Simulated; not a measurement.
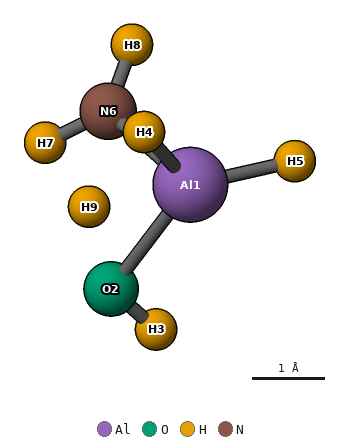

Figure 1. The structure as given in the input (ball-and-stick view, seen at a tilt; atoms are numbered from 1 in the order of the input). Sticks mark near contacts.

Geometry relaxation, with input and output: AlNH6O

AlNH6O, computed with RKS PBE0-D4/def2-SVP.

The input holds or restrains some coordinates. It belongs to a series of runs on one base structure; here: pulled along the bonds that form and break, towards end B. Figures and captions count atoms from 1; the log counts them from 0 in places.

**The program's output**
```
The last accepted step is kept in [file] (removed where the run ends without a failure and the disk answers)
Engine: dft, x86_64-unknown-linux-gnu
Functional definition: PBE0
  parameter a = 0.25
  parameter kappa = 0.804
  parameter beta = 0.06672455060314922
  exchange = (1 - a)*pbe_x(kappa = kappa, mu = beta*pi^2/3) + a*exact_x
  correlation = pbe_c(beta = beta)
802 factors; integrals over basis functions are off by at most 3.1e-4 eV
mean field evaluation 1: about -10210.7223 eV, gradient 6.0e1 eV
mean field evaluation 2: about -10196.7048 eV, gradient 9.6e1 eV
mean field evaluation 4: about -10217.8176 eV, gradient 4.8e0 eV
mean field evaluation 8: about -10217.8730 eV, gradient 2.2e-1 eV
mean field evaluation 16: about -10217.8731 eV, gradient 3.8e-5 eV
mean field -10217.87309604 eV, -375.4999103565 hartree, gradient 3.8e-5 eV, S^2 0.000000; 0 other end points of the search recorded, 0 dependent functions left out
the calculation of the forces begins
reference -10217.87312442 eV, -375.4999113993 hartree; 17, 17 occupied and 59, 59 virtual orbitals, 802 factors
relax step   1: F+E_penalty+E_count = -10217.97373512 eV  Δ(F+E_penalty+E_count) = +0.000e0 eV  max|allowed force component| = 3.447e0 eV/Å  E_restraint = 25.67668860 eV  max|allowed force component, restraints' pulls added| = 2.809e1 eV/Å  Δτ_max = 0.0000 Å  (24 SCF iters, accepted)
  distance Al 0 - N 5 = 2.2200 Å
  distance H 8 - O 1 = 1.3324 Å
  distance Al 0 - O 1 = 2.1300 Å
  distance H 8 - N 5 = 1.3682 Å
these checks for a lower state are left out or cut short: starts, cluster_reference, orbital_swaps, neighbouring_geometries, increment
802 factors; integrals over basis functions are off by at most 7.2e-4 eV
mean field -10218.32116786 eV, -375.5163766919 hartree, gradient 6.2e-6 eV, S^2 0.000000; 0 other end points of the search recorded, 0 dependent functions left out
[... from here on the field's lines of each further geometry are left out, up to the last ...]
relax step   2: F+E_penalty+E_count = -10218.42104229 eV  Δ(F+E_penalty+E_count) = -4.473e-1 eV  max|allowed force component| = 3.967e0 eV/Å  E_restraint = 11.98064218 eV  max|allowed force component, restraints' pulls added| = 1.886e1 eV/Å  Δτ_max = 0.1948 Å  (31 SCF iters, accepted)
relax step   3: F+E_penalty+E_count = -10218.97410293 eV  Δ(F+E_penalty+E_count) = -5.531e-1 eV  max|allowed force component| = 4.039e0 eV/Å  E_restraint = 3.99168667 eV  max|allowed force component, restraints' pulls added| = 9.418e0 eV/Å  Δτ_max = 0.1948 Å  (29 SCF iters, accepted)
relax step   4: F+E_penalty+E_count = -10219.67466509 eV  Δ(F+E_penalty+E_count) = -7.006e-1 eV  max|allowed force component| = 2.595e0 eV/Å  E_restraint = 0.41294265 eV  max|allowed force component, restraints' pulls added| = 3.435e0 eV/Å  Δτ_max = 0.1947 Å  (27 SCF iters, accepted)
relax step   5: F+E_penalty+E_count = -10220.05772165 eV  Δ(F+E_penalty+E_count) = -3.831e-1 eV  max|allowed force component| = 1.158e0 eV/Å  E_restraint = 0.04205544 eV  max|allowed force component, restraints' pulls added| = 6.234e-1 eV/Å  Δτ_max = 0.1941 Å  (27 SCF iters, accepted)
relax step   6: F+E_penalty+E_count = -10220.19986671 eV  Δ(F+E_penalty+E_count) = -1.421e-1 eV  max|allowed force component| = 1.154e0 eV/Å  E_restraint = 0.04056901 eV  max|allowed force component, restraints' pulls added| = 1.125e0 eV/Å  Δτ_max = 0.1949 Å  (27 SCF iters, accepted)
relax step   7: F+E_penalty+E_count = -10220.29820718 eV  Δ(F+E_penalty+E_count) = -9.834e-2 eV  max|allowed force component| = 1.216e0 eV/Å  E_restraint = 0.04316381 eV  max|allowed force component, restraints' pulls added| = 7.412e-1 eV/Å  Δτ_max = 0.2000 Å  (27 SCF iters, accepted)
relax step   8: F+E_penalty+E_count = -10220.37699024 eV  Δ(F+E_penalty+E_count) = -7.878e-2 eV  max|allowed force component| = 1.208e0 eV/Å  E_restraint = 0.04270905 eV  max|allowed force component, restraints' pulls added| = 6.777e-1 eV/Å  Δτ_max = 0.1975 Å  (26 SCF iters, accepted)
relax step   9: F+E_penalty+E_count = -10220.44208825 eV  Δ(F+E_penalty+E_count) = -6.510e-2 eV  max|allowed force component| = 1.144e0 eV/Å  E_restraint = 0.04429074 eV  max|allowed force component, restraints' pulls added| = 2.036e-1 eV/Å  Δτ_max = 0.2000 Å  (27 SCF iters, accepted)
the calculation of the forces begins
reference -10220.35532148 eV, -375.5911304589 hartree; 17, 17 occupied and 59, 59 virtual orbitals, 802 factors
relax step  10: F+E_penalty+E_count = -10220.44900932 eV  Δ(F+E_penalty+E_count) = -6.921e-3 eV  max|allowed force component| = 1.276e0 eV/Å  E_restraint = 0.04227471 eV  max|allowed force component, restraints' pulls added| = 3.210e-2 eV/Å  Δτ_max = 0.1042 Å  (23 SCF iters, accepted)
```

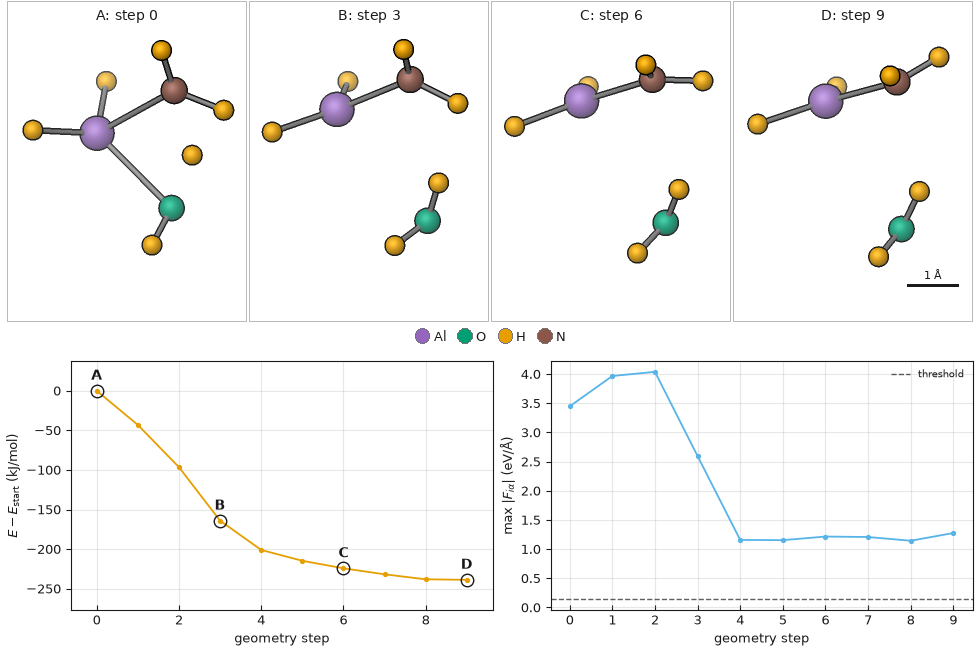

Figure 2. Frames of the restrained relaxation (ball-and-stick view, seen at an oblique angle) above the curves, on which the letters mark them (the first geometry is step 0 here and step 1 in the log).

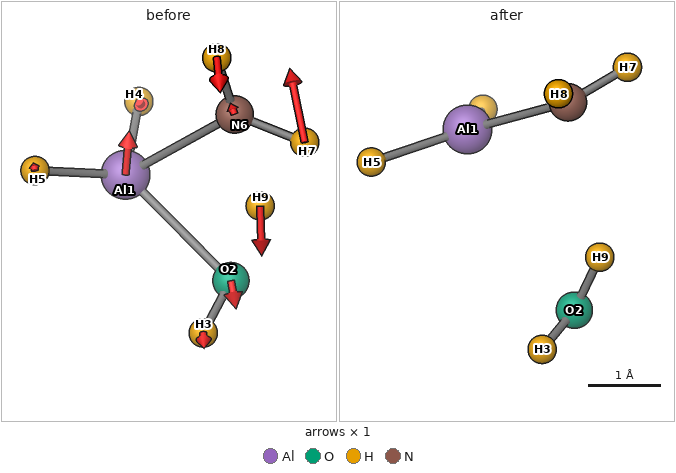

Figure 3. Before (left) and after (right) the restrained relaxation, at one scale (ball-and-stick view, seen at an oblique angle). The red arrows give the displacements, at true length. The largest move after the best rigid fit is that of H7, 1.12 Å. By element the largest moves are H 1.12 Å, Al 0.66 Å, O 0.43 Å, N 0.18 Å. Distances before and after: Al1–O2 2.130 → 2.965 Å, Al1–N6 2.220 → 1.874 Å, O2–H9 1.332 → 0.988 Å, O2–H3 1.010 → 0.964 Å. New bonds form: O2–H9 (1.33 → 0.99 Å). Bonds break: Al1–O2 (2.13 → 2.96 Å). Among the angles that change: H4–Al1–N6 96.8° → 117.9°, H5–Al1–N6 101.3° → 115.5°, H7–N6–H8 120.0° → 109.6°. After 9 geometry steps the energy has fallen by 238.8 kJ/mol. The largest force component goes from 3.4 to 1.3 eV/Å. (Atoms are counted from 1 in the order of the input.)

```
  distance Al 0 - N 5 = 1.8745 Å
  distance H 8 - O 1 = 0.9879 Å
  distance Al 0 - O 1 = 2.9646 Å
  distance H 8 - N 5 = 2.2555 Å
802 factors; integrals over basis functions are off by at most 1.1e-3 eV
mean field -10220.35529175 eV, -375.5911293663 hartree, gradient 7.4e-5 eV, S^2 0.000000; 1 other end points of the search recorded, 0 dependent functions left out
the calculation of the forces begins
reference -10220.35532148 eV, -375.5911304589 hartree; 17, 17 occupied and 59, 59 virtual orbitals, 802 factors
Total energy: -10220.44903905 eV, -375.5945745159 hartree
Atom 0 at     0.125139     0.514455    -0.377177 Å, force    -0.022543     1.098300     1.120987 eV/Å
Atom 1 at    -0.156304    -0.164974     2.494775 Å, force     0.090895     0.750631    -0.582067 eV/Å
Atom 2 at    -1.091587    -0.308635     2.676970 Å, force    -0.032096    -0.001135     0.001765 eV/Å
Atom 3 at     1.512841    -0.181965    -0.678897 Å, force     0.004638     0.011221    -0.009965 eV/Å
Atom 4 at    -1.299729     0.026510    -0.874463 Å, force    -0.002856    -0.000330     0.009653 eV/Å
Atom 5 at     0.146860     2.160442     0.519399 Å, force    -0.037672    -1.276346    -0.573811 eV/Å
Atom 6 at     1.003184     2.674817     0.700515 Å, force     0.011370    -0.000386     0.000967 eV/Å
Atom 7 at    -0.639990     2.802150     0.505170 Å, force    -0.002043    -0.013097     0.002457 eV/Å
Atom 8 at    -0.103014     0.802700     2.303008 Å, force    -0.009693    -0.568859     0.030015 eV/Å
Dipole moment:    -0.270926     0.441499     0.062915 e Å
```

**Trajectory as extended XYZ (Å, eV, eV/Å), 10 frames, from step=1 to step=10**
```
9
Properties=species:S:1:pos:R:3:forces:R:3 step=1 energy=-10217.97373
Al    0.0000    0.0000    0.0000    0.6043   3.4475   2.1049
O     0.0000    0.0000    2.1300   -1.2051   0.5164  -1.5973
H    -0.9095   -0.2814    2.4671    1.7509   0.8748  -0.5577
H     1.3510    0.0000   -0.7800    0.4468  -0.8856   0.0600
H    -1.3510    0.0000   -0.7800   -0.5361  -0.5578   0.1326
N     0.0995    2.1044    0.7000    0.3658  -1.9258   0.2873
H     0.4930    2.3259    1.6590    0.8853   2.2521  -1.8211
H    -0.2465    2.8877    0.0753    0.2405  -0.9344   2.1089
H     0.0609    1.2889    1.7979   -2.5525  -2.7871  -0.7175
9
Properties=species:S:1:pos:R:3:forces:R:3 step=2 energy=-10218.42104
Al    0.0089    0.1026   -0.1169    0.4678   3.9675   2.2309
O     0.0058    0.0296    2.2725   -0.1576   1.9333  -2.3072
H    -0.9095   -0.2774    2.4707    0.7519   0.8604  -0.0687
H     1.3649   -0.0093   -0.7866    0.9572  -1.0110  -0.2514
H    -1.3634   -0.0053   -0.7844   -0.8633  -0.6663  -0.0898
N     0.1218    2.1073    0.5976    0.8921  -2.6495   2.1667
H     0.4924    2.3382    1.6137   -0.2517   0.7977  -3.0961
H    -0.2527    2.8951    0.0776   -0.2079   0.2388   0.7340
H     0.0292    1.1447    1.9250   -1.5886  -3.4710   0.6817
9
Properties=species:S:1:pos:R:3:forces:R:3 step=3 energy=-10218.97410
Al    0.0169    0.2107   -0.2238    0.2936   4.0387   1.9859
O     0.0100    0.0501    2.3864   -0.0069   0.4779  -1.4436
H    -0.9086   -0.2673    2.4738    0.4066   0.6641   0.0720
H     1.3813   -0.0234   -0.7924    1.1931  -1.1057  -0.3698
H    -1.3769   -0.0152   -0.7869   -0.9444  -0.7074  -0.2020
N     0.1495    2.1097    0.5040    1.2119  -2.7092   3.1609
H     0.4795    2.3362    1.5640   -0.6372   0.0729  -3.7239
H    -0.2599    2.9082    0.0744   -0.6112   0.8758  -0.0196
H     0.0056    1.0164    2.0698   -0.9056  -1.6071   0.5400
9
Properties=species:S:1:pos:R:3:forces:R:3 step=4 energy=-10219.67467
Al    0.0301    0.3713   -0.3330    0.3103   2.5951   1.3254
O     0.0074    0.0176    2.5112    0.0025  -1.1584  -0.4690
H    -0.9160   -0.2686    2.4873    0.0680   0.1620   0.1653
H     1.4200   -0.0679   -0.8028    0.5426  -0.8125  -0.1942
H    -1.4021   -0.0405   -0.7910   -0.3275  -0.3654  -0.0883
N     0.1913    2.1192    0.4454    0.0407  -1.0856   1.2803
H     0.4634    2.3303    1.4526   -0.0741  -0.0476  -2.0402
H    -0.2819    2.9377    0.0727   -0.2028  -0.0681   0.1579
H    -0.0147    0.9264    2.2270   -0.3597   0.7806  -0.1371
9
Properties=species:S:1:pos:R:3:forces:R:3 step=5 energy=-10220.05772
Al    0.0766    0.5008   -0.4070    0.2505   0.9991   1.1585
O    -0.0178   -0.0550    2.5093   -0.1786   0.5312  -0.6415
H    -0.9515   -0.3025    2.5627    0.1160  -0.0193   0.0614
H     1.4521   -0.1945   -0.8051   -0.1552  -0.0526   0.0424
H    -1.3725   -0.0708   -0.7840    0.1709   0.1285  -0.0865
N     0.1644    2.1752    0.4379   -0.2426  -1.0562  -0.2052
H     0.6008    2.4015    1.3354    0.2695   0.0636  -0.6234
H    -0.3851    2.9719    0.1290   -0.1296  -0.0742   0.1562
H    -0.0695    0.8989    2.2910   -0.1009  -0.5201   0.1381
9
Properties=species:S:1:pos:R:3:forces:R:3 step=6 energy=-10220.19987
Al    0.0928    0.4956   -0.3897    0.0509   1.1538   1.0836
O    -0.0357   -0.0649    2.5147   -0.1584   0.7761  -0.6644
H    -0.9600   -0.3364    2.5867    0.0558  -0.0434   0.0550
H     1.4491   -0.2112   -0.7958    0.0075  -0.0523   0.0922
H    -1.3436   -0.0442   -0.8229    0.0695   0.0854  -0.0514
N     0.1192    2.1700    0.4599    0.4388  -0.9902   0.3658
H     0.7529    2.4643    1.2309   -0.3506  -0.1822  -1.1249
H    -0.4581    2.9560    0.1768   -0.1019  -0.0715   0.1571
H    -0.1192    0.8963    2.3087   -0.0117  -0.6758   0.0869
9
Properties=species:S:1:pos:R:3:forces:R:3 step=7 energy=-10220.29821
Al    0.1163    0.4924   -0.4180   -0.0012   1.2158   1.2083
O    -0.0526   -0.0213    2.4926   -0.3609   0.7090  -0.4615
H    -0.9561   -0.3444    2.6162    0.1439  -0.0380   0.0326
H     1.4701   -0.2339   -0.7924    0.0144  -0.0212   0.0602
H    -1.3293   -0.0080   -0.8598    0.0568   0.0625  -0.0626
N     0.1499    2.1533    0.4522   -0.0556  -0.7789  -0.0869
H     0.8619    2.4688    1.1272   -0.2851  -0.0767  -0.7412
H    -0.5643    2.8777    0.3271    0.3054  -0.3399   0.1338
H    -0.1985    0.9408    2.3241    0.1824  -0.7325  -0.0827
9
Properties=species:S:1:pos:R:3:forces:R:3 step=8 energy=-10220.37699
Al    0.1133    0.4974   -0.3768    0.0035   1.2079   0.9529
O    -0.0776   -0.0758    2.5286   -0.2572   0.8107  -0.6697
H    -0.9880   -0.3755    2.6458    0.0490  -0.0588   0.0501
H     1.4715   -0.2215   -0.7463    0.0322  -0.0187   0.0924
H    -1.3198    0.0143   -0.8718    0.0313   0.0424   0.0330
N     0.1383    2.1680    0.4690    0.4390  -0.8340   0.0429
H     0.9480    2.5680    0.9797   -0.6730  -0.3004  -0.6777
H    -0.5894    2.8749    0.3570    0.1746  -0.2049   0.0965
H    -0.1990    0.8756    2.2841    0.2006  -0.6443   0.0795
9
Properties=species:S:1:pos:R:3:forces:R:3 step=9 energy=-10220.44209
Al    0.1186    0.5151   -0.3855    0.0040   1.1009   1.1439
O    -0.1238   -0.1466    2.4929   -0.1610   0.7811  -0.5369
H    -1.0552   -0.3277    2.6791    0.1277  -0.0128  -0.0208
H     1.4939   -0.2063   -0.6790    0.0280   0.0164  -0.0009
H    -1.3045    0.0315   -0.8855   -0.0344   0.0117  -0.0161
N     0.1340    2.1634    0.5040    0.1334  -1.1415  -0.4635
H     0.9857    2.6422    0.7979   -0.1677  -0.0987  -0.1445
H    -0.6300    2.8305    0.4441    0.0136  -0.0418   0.0282
H    -0.1212    0.8234    2.3014    0.0565  -0.6153   0.0105
9
Properties=species:S:1:pos:R:3:forces:R:3 step=10 energy=-10220.44901
Al    0.1251    0.5145   -0.3772   -0.0225   1.0983   1.1210
O    -0.1563   -0.1650    2.4948    0.0909   0.7506  -0.5821
H    -1.0916   -0.3086    2.6770   -0.0321  -0.0011   0.0018
H     1.5128   -0.1820   -0.6789    0.0046   0.0112  -0.0100
H    -1.2997    0.0265   -0.8745   -0.0029  -0.0003   0.0097
N     0.1469    2.1604    0.5194   -0.0377  -1.2763  -0.5738
H     1.0032    2.6748    0.7005    0.0114  -0.0004   0.0010
H    -0.6400    2.8022    0.5052   -0.0020  -0.0131   0.0025
H    -0.1030    0.8027    2.3030   -0.0097  -0.5689   0.0300
```

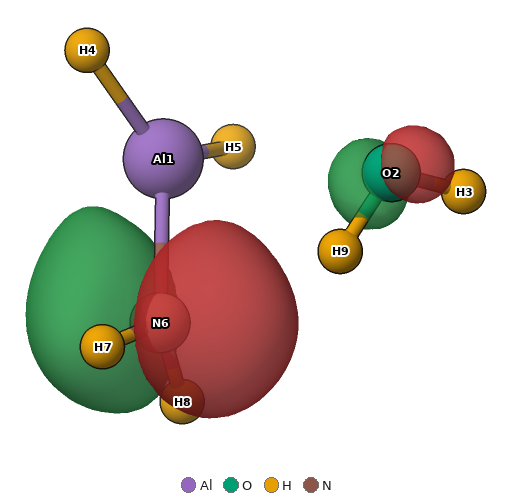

Figure 4. The HOMO at ±0.15 Å⁻³ᐟ² (green and red are the two phases), seen at a tilt. Its energy is −7.26 eV.

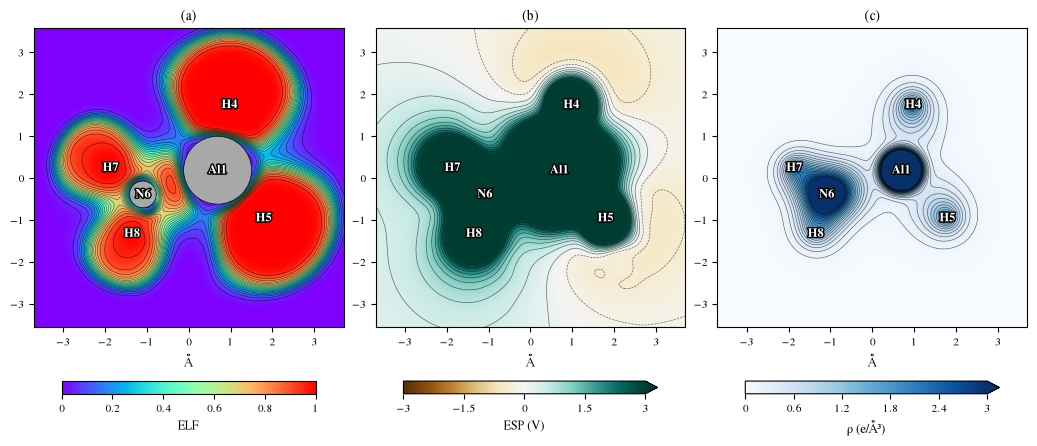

Figure 5. (a) electron localisation function; (b) molecular electrostatic potential; (c) total electron density on the plane of atoms H4, Al1 and N6. Grey discs, where drawn, cover atomic cores. Al–N (1.87 Å): ρ is about 0.7 e/Å³ halfway; the ELF peaks at about 0.90 between the atoms, which marks a shared but strongly polarised pair. N–H (1.02 Å): ρ at the midpoint is about 2.7 e/Å³, with its minimum of 2.2 e/Å³ about 0.8 Å from N; the ELF climbs to about 1 towards the hydrogen, as it does in any bond to H; a covalent bond by its length. Al–H (1.58 Å): ρ at the midpoint is about 0.55 e/Å³; the ELF climbs to about 1 towards the hydrogen.

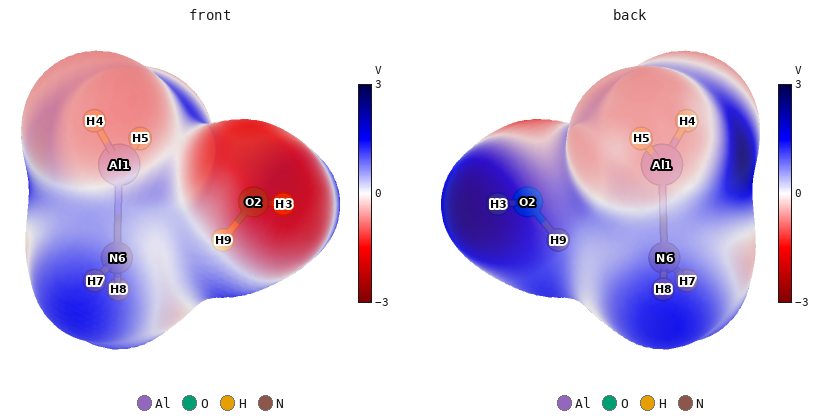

Figure 6. The electrostatic potential painted on the density surface at 0.002 e/bohr³, seen face on and from behind; red is negative and blue positive. A positive charge is drawn to the negative regions and a negative charge to the positive ones.

This output came from the following input.

**The input**
```yaml
crystal:
  periodic: [false, false, false]
  atoms:
    - { symbol: Al, position_ang: [0.0, 0.0, 0.0] }
    - { symbol: O, position_ang: [0.0, 0.0, 2.13] }
    - { symbol: H, position_ang: [-0.9095, -0.2814, 2.4671] }
    - { symbol: H, position_ang: [1.351, 0.0, -0.78] }
    - { symbol: H, position_ang: [-1.351, 0.0, -0.78] }
    - { symbol: "N", position_ang: [0.0995, 2.1044, 0.7] }
    - { symbol: H, position_ang: [0.493, 2.3259, 1.659] }
    - { symbol: H, position_ang: [-0.2465, 2.8877, 0.0753] }
    - { symbol: H, position_ang: [0.0609, 1.2889, 1.7979] }
basis:
  gaussian: { orbitals: def2-SVP }
hamiltonian:
  xc: pbe0
  dispersion: d4
relax:
  f_tol: 0.15
  max_steps: 25
  restrain:
    - { distance: [0, 5], at: 1.92, k: 30.0 }
    - { distance: [8, 1], at: 1.01, k: 30.0 }
    - { distance: [0, 1], at: 2.98, k: 30.0 }
    - { distance: [8, 5], at: 2.26, k: 30.0 }
output:
  orbitals: {}
```

Command:
```bash
dft run input.yaml --threads 2 --pin off --max-ram 3072MiB --backend cpu --events-out ev --progress --plain --runs-dir out
```

**Results in brief**

| quantity | value |
| --- | --- |
| outcome | converged under the restraints of the input |
| total energy | −10220.4490 eV |
| mean-field energy | −10220.3553 eV |
| largest force (length of the vector) at the end, held atoms and coordinates included | 1.570 eV/Å |
| hardware | 2 threads of Intel Xeon (Sapphire Rapids), 32 GiB of memory available, shared host |
| wall time | 12 s (CPU time 22 s) |
| peak memory | 0.16 GiB |
